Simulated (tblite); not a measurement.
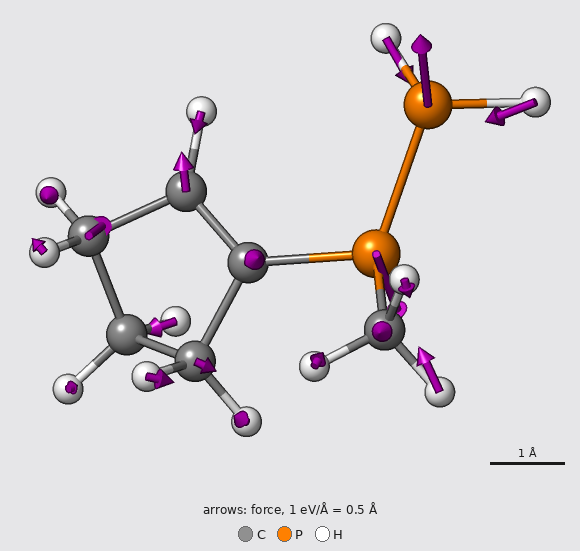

Starting geometry of C6H12P2 with the computed forces as purple arrows. A ball-and-stick model, seen from a free direction.

These are results of tblite, GFN2-xTB geometry optimisation, gas phase, not measurements. 

**What follows when this structure is relaxed?**

It isn't relaxed: the largest force vector, on a P atom, is 3.20 eV/Å. The final displacements have little in common with the starting forces (cosine between the two patterns 0.28). After 136 geometry steps the energy has fallen by 1.724 eV. The atom that moves furthest after the best rigid fit is an H atom (1.13 Å). Largest moves by element: H 1.13 Å, P 0.53 Å, C 0.38 Å. Near-neighbour distances that change, for instance: H–P 1.476 → 1.394 Å, C–H 1.132 → 1.088 Å, P–P 2.151 → 2.173 Å, C–H 1.114 → 1.093 Å. Bond angles that change, for instance: P–P–H 111.0° → 92.8°, P–P–H 108.7° → 91.9°, P–P–C 114.3° → 99.3°. Cost: 1.2 s on 1 thread of Arm Neoverse V1, with other jobs on the host.
